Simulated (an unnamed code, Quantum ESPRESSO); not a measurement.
# NdAl (Pm-3m): phonons and their coupling to the electrons, part 2 of 4

How strong is the electron-phonon coupling in NdAl (Pm-3m)?

Quantum ESPRESSO 7.5; DFT PBEsol, scalar-relativistic, plane waves, PseudoDojo norm-conserving, 4f in core pseudopotentials.

So far. Step 2 (A probe with smearing): No gap opens on this mesh, so smearing is kept; the start stands at -2.5 GPa. Step 4 (Self-consistent run for the response): The cell stands at -0.015 GPa, close enough for phonons. The relaxed cell has a = 3.676 Å (conventional setting).

### Step 7. Phonons on a q mesh

Linear response treats each wavevector in the unit cell, with no supercell; the 2×2×2 mesh fixes the range of the force constants to be had. The change of the potential is kept for the electron-phonon matrix elements.

Input file ph.in:

```
phonons
&inputph
   prefix = 'x'
   outdir = './tmp'
   fildyn = 'x.dyn'
   tr2_ph = 1.0d-18
   alpha_mix(1) = 0.4
   nmix_ph = 8
   ldisp = .true.
   nq1 = 2
   nq2 = 2
   nq3 = 2
   electron_phonon = 'interpolated'
   fildvscf = 'dvscf'
   el_ph_sigma = 0.005
   el_ph_nsigma = 10
/
```

Started as:

```sh
$ OMP_NUM_THREADS=1 mpirun -n 4 ph.x -nk 4 -in ph.in > ph.out
```

Numbers of over 12 decimals in the logs are rounded to 6 here.

Output:

```text
[banners, grids, parts of the stress and lines that vanish by symmetry left out]
[banner, memory and clock lines left out]
Program PHONON v.7.5

     ./tmp/x.save/

     IMPORTANT: XC functional enforced from input :
     Exchange-correlation= PBESOL
                           (   1   4  10   8   0   0   0)
     Any further DFT definition will be discarded
     Please, verify this is what you really want

     G-vector sticks info

     Reading collected, re-writing distributed wavefunctions in ./tmp/

     Dynamical matrices for ( 2, 2, 2)  uniform grid of q-points
     (   4 q-points):
       N         xq(1)         xq(2)         xq(3)
       1   0.000000000   0.000000000   0.000000000
       2   0.000000000   0.000000000  -0.500000000
       3   0.000000000  -0.500000000  -0.500000000
       4  -0.500000000  -0.500000000  -0.500000000

     Number and degeneracy of irreps per q-point
       N         xq(1)         xq(2)         xq(3)   N irreps
       1   0.000000000   0.000000000   0.000000000       2
        3   3
       2   0.000000000   0.000000000  -0.500000000       4
[...]
3   0.000000000  -0.500000000  -0.500000000       4
[...]
4  -0.500000000  -0.500000000  -0.500000000       2
        3   3

     Saving dvscf to file. Distribute only q points, not irreducible representations.

     Calculation of q =    0.0000000   0.0000000   0.0000000

     phonons

     bravais-lattice index     =            1
     lattice parameter (alat)  =       6.9468  a.u.
     unit-cell volume          =     335.2351 (a.u.)^3
     number of atoms/cell      =            2
     number of atomic types    =            2
     kinetic-energy cut-off    =      44.0000  Ry
     charge density cut-off    =     176.0000  Ry
     convergence threshold     =      1.0E-18
     beta                      =       0.4000
     number of iterations used =            8
     Exchange-correlation= PBESOL
                           (   1   4  10   8   0   0   0)

     celldm(1)=    6.94677  celldm(2)=    0.00000  celldm(3)=    0.00000
     celldm(4)=    0.00000  celldm(5)=    0.00000  celldm(6)=    0.00000

     crystal axes: (cart. coord. in units of alat)
               a(1) = (  1.0000  0.0000  0.0000 )
               a(2) = (  0.0000  1.0000  0.0000 )
               a(3) = (  0.0000  0.0000  1.0000 )

     reciprocal axes: (cart. coord. in units 2 pi/alat)
               b(1) = (  1.0000  0.0000  0.0000 )
               b(2) = (  0.0000  1.0000  0.0000 )
               b(3) = (  0.0000  0.0000  1.0000 )

     Atoms inside the unit cell:

     Cartesian axes

     site n.  atom      mass           positions (alat units)
        1  Nd    144.2420   tau(    1) = (    0.50000    0.50000    0.50000  )
        2  Al     26.9815   tau(    2) = (    0.00000    0.00000    0.00000  )

     Computing dynamical matrix for
                    q = (   0.0000000   0.0000000   0.0000000 )

     49 Sym.Ops. (with q -> -q+G )

     G cutoff =  215.1390  (  13205 G-vectors)     FFT grid: ( 30, 30, 30)

     number of k points=    35  Gaussian smearing, width (Ry)=  0.0200

     PseudoPot. # 1 for Nd read from file:
     ./pseudo/Nd.upf
     Pseudo is Norm-conserving + core correction, Zval = 11.0

     PseudoPot. # 2 for Al read from file:
     ./pseudo/Al.upf
     Pseudo is Norm-conserving + core correction, Zval =  3.0

     Mode symmetry, O_h (m-3m)  point group:

     Atomic displacements:
     There are    2 irreducible representations

     Representation     1      3 modes -  To be done

     Representation     2      3 modes -  To be done

     Alpha used in Ewald sum =   1.8000

     Representation #   1 modes #   1   2   3

     Self-consistent Calculation
      iter #   1   av.it.:   4.1
      thresh= 1.000E-02 alpha_mix =  0.400 |ddv_scf|^2 =  2.752E-08
      iter #   2   av.it.:   9.7
      thresh= 1.659E-05 alpha_mix =  0.400 |ddv_scf|^2 =  1.437E-09
      iter #   3   av.it.:   9.8
      thresh= 3.791E-06 alpha_mix =  0.400 |ddv_scf|^2 =  1.853E-10
      iter #   4   av.it.:  10.2
      thresh= 1.361E-06 alpha_mix =  0.400 |ddv_scf|^2 =  1.451E-12
[...]
End of self-consistent calculation

     Convergence has been achieved

     Representation #   2 modes #   4   5   6

     Self-consistent Calculation
[...]
End of self-consistent calculation

     Convergence has been achieved

     Number of q in the star =    1
     List of q in the star:
[...]
Diagonalizing the dynamical matrix

     q = (    0.000000000   0.000000000   0.000000000 )

 **************************************************************************
     freq (    1) =      -0.137221 [THz] =      -4.577201 [cm-1]
     freq (    2) =      -0.137221 [THz] =      -4.577201 [cm-1]
     freq (    3) =      -0.137221 [THz] =      -4.577201 [cm-1]
     freq (    4) =       6.247949 [THz] =     208.409137 [cm-1]
     freq (    5) =       6.247949 [THz] =     208.409137 [cm-1]
     freq (    6) =       6.247949 [THz] =     208.409137 [cm-1]
 **************************************************************************

     Mode symmetry, O_h (m-3m)  point group:

     freq (   1-   3) =         -4.6  [cm-1]   --> T_1u G_15  G_4- I
     freq (   4-   6) =        208.4  [cm-1]   --> T_1u G_15  G_4- I
     Electron-phonon interaction  ...

     [... narrower broadenings left out ...]
     Gaussian Broadening:   0.020 Ry, ngauss=   0
     DOS =  4.593123 states/spin/Ry/Unit Cell at Ef= 10.012046 eV
     lambda(    1)=  0.0000   gamma=    0.02 GHz
     lambda(    2)=  0.0000   gamma=    0.02 GHz
     lambda(    3)=  0.0000   gamma=    0.02 GHz
     lambda(    4)=  0.0102   gamma=    1.75 GHz
     lambda(    5)=  0.0102   gamma=    1.75 GHz
     lambda(    6)=  0.0102   gamma=    1.75 GHz
     [... wider broadenings left out ...]

     Number of q in the star =    1
     List of q in the star:
[...]
Calculation of q =    0.0000000   0.0000000  -0.5000000
     [... set-up and bands at k+q left out ...]

     Mode symmetry, D_4h(4/mmm) point group:

     Atomic displacements:
     There are    4 irreducible representations

     Representation     1      1 modes -  To be done

     Representation     2      2 modes -  To be done

[...]
Message from routine init_vloc:
     Interpolation table for Vloc re-allocated

     Alpha used in Ewald sum =   1.8000

     Representation #   1 mode #   1

     Self-consistent Calculation

[...]
[... iterations left out ...]
[...]
End of self-consistent calculation

     Convergence has been achieved

     Representation #   2 modes #   2   3

     Self-consistent Calculation

[...]
[... iterations left out ...]
[...]
End of self-consistent calculation

     Convergence has been achieved

     Representation #   3 mode #   4

[...]
[... iterations left out ...]
[...]
Convergence has been achieved

     Representation #   4 modes #   5   6

[...]
[... iterations left out ...]
[...]
Convergence has been achieved

     Number of q in the star =    3
     List of q in the star:
[...]
Diagonalizing the dynamical matrix

     q = (    0.000000000   0.000000000  -0.500000000 )

 **************************************************************************
     freq (    1) =       2.457066 [THz] =      81.958892 [cm-1]
     freq (    2) =       2.457066 [THz] =      81.958892 [cm-1]
     freq (    3) =       3.847733 [THz] =     128.346555 [cm-1]
     freq (    4) =       6.186033 [THz] =     206.343857 [cm-1]
     freq (    5) =       6.186033 [THz] =     206.343857 [cm-1]
     freq (    6) =       6.321793 [THz] =     210.872316 [cm-1]
 **************************************************************************

     Mode symmetry, D_4h(4/mmm) point group:

     freq (   1-   2) =         82.0  [cm-1]   --> E_g  X_5  M_5
     freq (   3-   3) =        128.3  [cm-1]   --> A_1g X_1  M_1
     freq (   4-   5) =        206.3  [cm-1]   --> E_u  X_5' M_5'
     freq (   6-   6) =        210.9  [cm-1]   --> A_2u X_4' M_4'
     Electron-phonon interaction  ...

     [... narrower broadenings left out ...]
     Gaussian Broadening:   0.020 Ry, ngauss=   0
     DOS =  4.593123 states/spin/Ry/Unit Cell at Ef= 10.012046 eV
     lambda(    1)=  0.0758   gamma=    2.01 GHz
     lambda(    2)=  0.0757   gamma=    2.01 GHz
     lambda(    3)=  0.1067   gamma=    6.93 GHz
     lambda(    4)=  0.0134   gamma=    2.26 GHz
     lambda(    5)=  0.0134   gamma=    2.26 GHz
     lambda(    6)=  0.0537   gamma=    9.41 GHz
     [... wider broadenings left out ...]

     Number of q in the star =    3
     List of q in the star:
[...]
Calculation of q =    0.0000000  -0.5000000  -0.5000000
     [... set-up and bands at k+q left out ...]

     Mode symmetry, D_4h(4/mmm) point group:

     Atomic displacements:
     There are    4 irreducible representations

[...]
Alpha used in Ewald sum =   1.8000

     Representation #   1 mode #   1

[...]
Convergence has been achieved

     Representation #   2 mode #   2

[...]
Convergence has been achieved

     Representation #   3 modes #   3   4

[...]
Convergence has been achieved

     Representation #   4 modes #   5   6

[...]
Convergence has been achieved

     Number of q in the star =    3
     List of q in the star:
[...]
Diagonalizing the dynamical matrix

     q = (    0.000000000  -0.500000000  -0.500000000 )

 **************************************************************************
     freq (    1) =       0.531739 [THz] =      17.736889 [cm-1]
     freq (    2) =       0.531739 [THz] =      17.736889 [cm-1]
     freq (    3) =       1.797762 [THz] =      59.966879 [cm-1]
     freq (    4) =       6.708903 [THz] =     223.784908 [cm-1]
     freq (    5) =       7.440508 [THz] =     248.188644 [cm-1]
     freq (    6) =       7.440508 [THz] =     248.188644 [cm-1]
 **************************************************************************

     Mode symmetry, D_4h(4/mmm) point group:

     freq (   1-   2) =         17.7  [cm-1]   --> E_u  X_5' M_5'
     freq (   3-   3) =         60.0  [cm-1]   --> B_1u X_2' M_2'
     freq (   4-   4) =        223.8  [cm-1]   --> A_2u X_4' M_4'
     freq (   5-   6) =        248.2  [cm-1]   --> E_u  X_5' M_5'
     Electron-phonon interaction  ...

     [... narrower broadenings left out ...]
     Gaussian Broadening:   0.020 Ry, ngauss=   0
     DOS =  4.593123 states/spin/Ry/Unit Cell at Ef= 10.012046 eV
     lambda(    1)=  0.0000   gamma=    4.55 GHz
     lambda(    2)=  0.0000   gamma=    4.55 GHz
     lambda(    3)=  0.0516   gamma=    0.73 GHz
     lambda(    4)=  0.0003   gamma=    0.07 GHz
     lambda(    5)=  0.0165   gamma=    4.01 GHz
     lambda(    6)=  0.0165   gamma=    4.02 GHz
     [... wider broadenings left out ...]

     Number of q in the star =    3
     List of q in the star:
[...]
Calculation of q =   -0.5000000  -0.5000000  -0.5000000
     [... set-up and bands at k+q left out ...]

     Mode symmetry, O_h (m-3m)  point group:

     Atomic displacements:
     There are    2 irreducible representations

     Representation     1      3 modes -  To be done

     Representation     2      3 modes -  To be done

     Alpha used in Ewald sum =   1.8000

     Representation #   1 modes #   1   2   3

     Self-consistent Calculation

[...]
[... iterations left out ...]
[...]
End of self-consistent calculation

     Convergence has been achieved

     Representation #   2 modes #   4   5   6

     Self-consistent Calculation

      iter #   1   av.it.:   4.3
      thresh= 1.000E-02 alpha_mix =  0.400 |ddv_scf|^2 =  8.502E-08

      [... iterations left out ...]
      iter #   9   av.it.:   9.6
      thresh= 1.469E-10 alpha_mix =  0.400 |ddv_scf|^2 =  3.044E-21

     End of self-consistent calculation

     Convergence has been achieved

     Number of q in the star =    1
     List of q in the star:
          1  -0.500000000  -0.500000000  -0.500000000

     Diagonalizing the dynamical matrix

     q = (   -0.500000000  -0.500000000  -0.500000000 )

 **************************************************************************
     freq (    1) =       3.873091 [THz] =     129.192417 [cm-1]
     freq (    2) =       3.873091 [THz] =     129.192417 [cm-1]
     freq (    3) =       3.873091 [THz] =     129.192417 [cm-1]
     freq (    4) =       7.117050 [THz] =     237.399240 [cm-1]
     freq (    5) =       7.117050 [THz] =     237.399240 [cm-1]
     freq (    6) =       7.117050 [THz] =     237.399240 [cm-1]
 **************************************************************************

     Mode symmetry, O_h (m-3m)  point group:

     freq (   1-   3) =        129.2  [cm-1]   --> T_2g G_25' G_5+
     freq (   4-   6) =        237.4  [cm-1]   --> T_1u G_15  G_4-
     Electron-phonon interaction  ...

     [... narrower broadenings left out ...]
     Gaussian Broadening:   0.020 Ry, ngauss=   0
     DOS =  4.593123 states/spin/Ry/Unit Cell at Ef= 10.012046 eV
     lambda(    1)=  0.0242   gamma=    1.59 GHz
     lambda(    2)=  0.0240   gamma=    1.58 GHz
     lambda(    3)=  0.0272   gamma=    1.79 GHz
     lambda(    4)=  0.0323   gamma=    7.19 GHz
     lambda(    5)=  0.0322   gamma=    7.14 GHz
     lambda(    6)=  0.0325   gamma=    7.23 GHz
     [... wider broadenings left out ...]

     Number of q in the star =    1
     List of q in the star:
          1  -0.500000000  -0.500000000  -0.500000000


[key lines of the parts left out:]
the Fermi energy is     9.9976 ev
```

Read from the output:

```
largest acoustic frequency at the zone centre before the sum rule  : -4.58 cm⁻¹
highest optical zone-centre mode (no LO-TO term)                   : 208.4 cm⁻¹
lowest optical zone-centre mode                                    : 208.4 cm⁻¹
lowest mode on the q mesh (acoustic ones at the zone centre apart) : 17.74 cm⁻¹
```

Frequencies (cm⁻¹) at each irreducible wavevector; negative means imaginary. Frequencies by wavevector:

```tsv
q (fractions)	star	mode 1	mode 2	mode 3	mode 4	mode 5	mode 6
0 0 0	1	-4.58	-4.58	-4.58	208.4	208.4	208.4
0 0 -0.5	3	81.96	81.96	128.3	206.3	206.3	210.9
0 -0.5 -0.5	3	17.74	17.74	59.97	223.8	248.2	248.2
-0.5 -0.5 -0.5	1	129.2	129.2	129.2	237.4	237.4	237.4
```

Couplings of single modes at a Gaussian broadening of 0.02 Ry, as ph.x prints them; it sets λ to zero for modes under 20 cm⁻¹. Mode couplings:

```tsv
q (fractions)	mode	frequency (cm⁻¹)	λ	linewidth γ (GHz)
0 0 -0.5	1	81.96	0.0758	2.01
0 0 -0.5	2	81.96	0.0757	2.01
0 0 -0.5	3	128.3	0.1067	6.93
0 0 -0.5	4	206.3	0.0134	2.26
0 0 -0.5	5	206.3	0.0134	2.26
0 0 -0.5	6	210.9	0.0537	9.41
0 -0.5 -0.5	1	17.74	0	4.55
0 -0.5 -0.5	2	17.74	0	4.55
0 -0.5 -0.5	3	59.97	0.0516	0.73
0 -0.5 -0.5	4	223.8	3.00e-4	0.07
0 -0.5 -0.5	5	248.2	0.0165	4.01
0 -0.5 -0.5	6	248.2	0.0165	4.02
-0.5 -0.5 -0.5	1	129.2	0.0242	1.59
-0.5 -0.5 -0.5	2	129.2	0.024	1.58
-0.5 -0.5 -0.5	3	129.2	0.0272	1.79
-0.5 -0.5 -0.5	4	237.4	0.0323	7.19
-0.5 -0.5 -0.5	5	237.4	0.0322	7.14
-0.5 -0.5 -0.5	6	237.4	0.0325	7.23
```

Optical modes; normalised displacements of the dynamical-matrix file. Modes at Γ, with each element's share of the kinetic energy:

```tsv
mode	frequency (cm⁻¹)	symmetry	Nd %	Al %
1	208.4	T1u	16	84
2	208.4	T1u	16	84
3	208.4	T1u	16	84
```

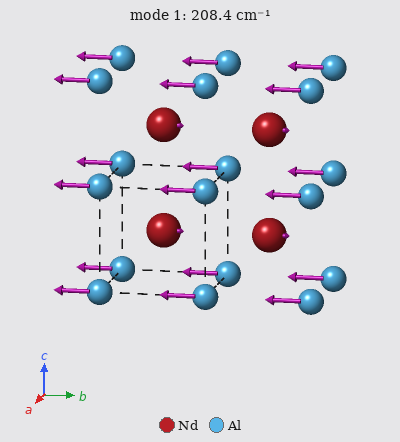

Displacement patterns of mode 1 at Γ; arrows are exaggerated. 1×2×2 cells are drawn. Some periodic images of atoms are drawn too.

The acoustic modes at Γ come out as far as 4.6 cm⁻¹ from zero, where they should vanish, a small numerical error.

### Step 8. Force constants in real space

The dynamical matrices of the mesh are Fourier-transformed to force constants in real space.

Input file q2r.in:

```
&input
   fildyn = 'x.dyn'
   zasr = 'crystal'
   flfrc = 'x.fc'
   la2F = .true.
/
```

Started as:

```sh
$ q2r.x < q2r.in > q2r.out
```

Output:

```text
[banners, grids, parts of the stress and lines that vanish by symmetry left out]
[banner, memory and clock lines left out]
Program Q2R v.7.5

  reading grid info from file x.dyn0

  reading force constants from file x.dyn1
  Dielectric Tensor not found
  nqs=            1
 q=   0.00000000  0.00000000  0.00000000
  reading force constants from file x.dyn2
  nqs=            3
 q=   0.00000000  0.00000000 -0.50000000
[...]
reading force constants from file x.dyn3
  nqs=            3
[...]
q=  -0.50000000  0.00000000 -0.50000000
  reading force constants from file x.dyn4
  nqs=            1
 q=  -0.50000000 -0.50000000 -0.50000000

      q-space grid ok, #points =    8

      fft-check success (sum of imaginary terms < 10^-12)

   Preparing gamma for a2F

 Broadening =      0.005
      q-space grid ok, #points =    8

      fft-check success (sum of imaginary terms < 10^-12)

 Broadening =      0.010
[...]
Broadening =      0.045
      q-space grid ok, #points =    8

      fft-check success (sum of imaginary terms < 10^-12)

 Broadening =      0.050
      q-space grid ok, #points =    8

      fft-check success (sum of imaginary terms < 10^-12)
```

### Step 9. Interpolated phonon bands

From the force constants any wavevector is cheap; points of the mesh come back as solved, but for the sum rule and, in polar crystals, the LO-TO term at Γ; the rest is interpolation.

Input file matdyn.in:

```
&input
   asr = 'crystal'
   flfrc = 'x.fc'
   flfrq = 'x.freq'
   flvec = 'x.modes'
   q_in_band_form = .true.
   q_in_cryst_coord = .true.
/
8
  0.0000000   0.0000000   0.0000000  12  ! GAMMA
  0.0000000   0.5000000   0.0000000  12  ! X
  0.5000000   0.5000000   0.0000000  12  ! M
  0.0000000   0.0000000   0.0000000  12  ! GAMMA
  0.5000000   0.5000000   0.5000000  12  ! R
  0.0000000   0.5000000   0.0000000   1  ! X
  0.5000000   0.5000000   0.5000000  12  ! R
  0.5000000   0.5000000   0.0000000   1  ! M
```

Started as:

```sh
$ matdyn.x -in matdyn.in > matdyn.out
```

Output:

```text
[banner, memory and clock lines left out]
Program MATDYN v.7.5

 mass for atomic type   1 not given; uses mass from file x.fc
 mass for atomic type   2 not given; uses mass from file x.fc
 Norm of the difference between old and new effective charges:    0.000000

 Norm of the difference between old and new force-constants:   0.000132703

     Message from routine matdyn:
     Z* not found in file x.fc, TO-LO splitting at q=0 will be absent!
     Message from routine matdyn:
     Z* not found in file x.fc, TO-LO splitting at q=0 will be absent!

Note: The following floating-point exceptions are signalling: IEEE_UNDERFLOW_FLAG
```

Read from the output:

* lowest frequency on the path: 0 cm⁻¹
* mean frequency: 149.3 cm⁻¹
* Debye temperature (second moment): 313 K
* logarithmic mean frequency: 124.5 cm⁻¹

Matdyn.x, sum rule crystal. The phonon branches at the labelled points (cm⁻¹):

```tsv
point	branch 1	branch 2	branch 3	branch 4	branch 5	branch 6
Γ	0	0	0	208	208	208
X	82	82	128	206	206	211
M	18	18	60	224	248	248
Γ	0	0	0	208	208	208
R	129	129	129	237	237	237
X	82	82	128	206	206	211
jump to R	129	129	129	237	237	237
M	18	18	60	224	248	248
```

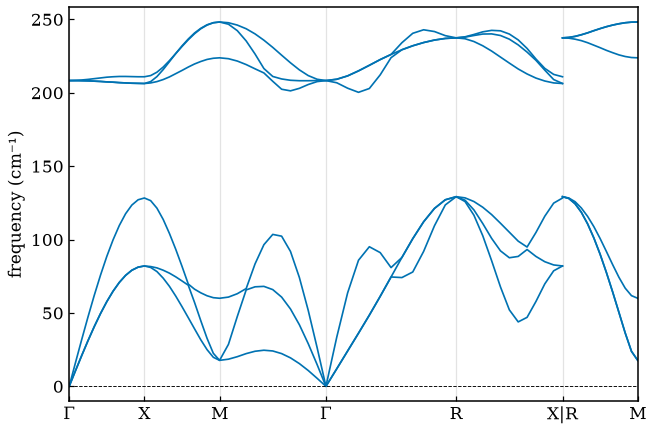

Phonon branches along the path.

Lowest modes at the softest wavevector of the mesh; phase exp(i q.(R + tau)). Modes at q = (0.500, 0.500, 0.000), with each element's share of the kinetic energy:

```tsv
mode	frequency (cm⁻¹)	Nd %	Al %
1	17.7	73	27
2	17.7	73	27
3	60.0	100	0
4	223.8	0	100
5	248.2	27	73
6	248.2	27	73
```

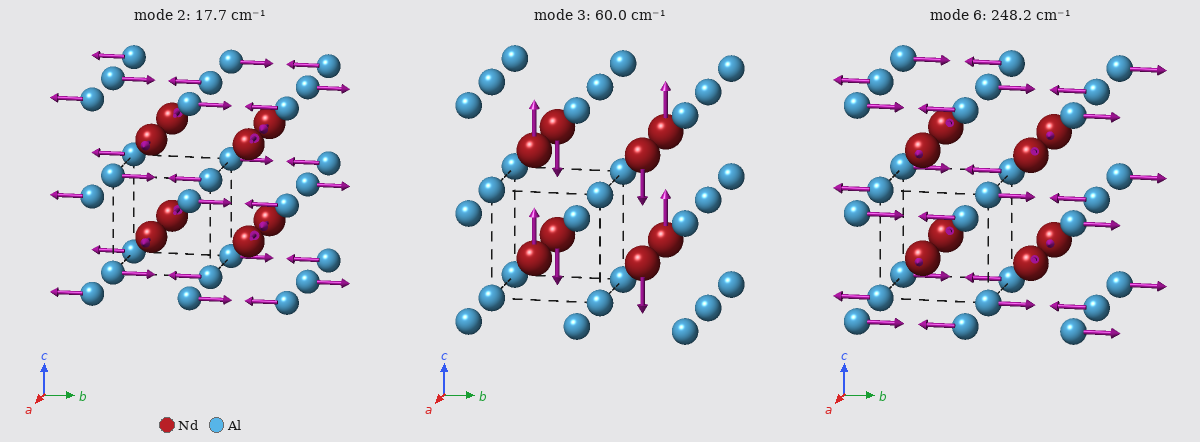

Displacement patterns of modes 2, 3 and 6 at q = (0.500, 0.500, 0.000); arrows are exaggerated. 2×2×2 cells are drawn. Some periodic images of atoms are drawn too.

Force constants by pair (phonopy on the run's constants); pairs near half the supercell's span include their periodic images. Pair force constants, by row:

```tsv
atom	neighbour	distance (Å)	third of the trace (eV/Å²)	along the pair's line (eV/Å²)
Nd1	itself	0	6.044	–
Nd1	Al	3.184	-0.4535	-2.02
Nd1	Nd	3.676	-0.8258	-2.879
Nd1	Nd	5.199	0.0656	0.2295
Nd1	Nd	6.367	-0.1353	-0.1353
Al2	itself	0	4.494	–
Al2	Nd	3.184	-0.4535	-2.02
Al2	Al	3.676	-0.2875	-0.2323
Al2	Al	5.199	0.0387	-0.0201
Al2	Al	6.367	-0.1195	-0.1195
```

Harmonic mean-square displacement, third of the trace. Mean-square displacements:

```tsv
T (K)	Nd1 U_eq (Å²)	Al2 U_eq (Å²)
0	0.00166	0.00377
100	0.00464	0.00702
300	0.01322	0.01762
600	0.02629	0.03451
```

Mode patterns, pair constants, displacements and means over the zone were worked out by phonopy from the force constants of q2r.x.

All branches are real along the path.

(Part 2 of 4 ends here.)

[Host names and launcher messages were left out of these logs when they were recorded.]

[Logs are printed without paths, hosts, clocks, repeated set-up lines and the standing remarks that a program may print on its own settings, such as how far it seeks lower states.]

[Hosts, paths, dates, database ids (printed as entryN), source tags and the programs' standing remarks are cut or masked in the printed files.]
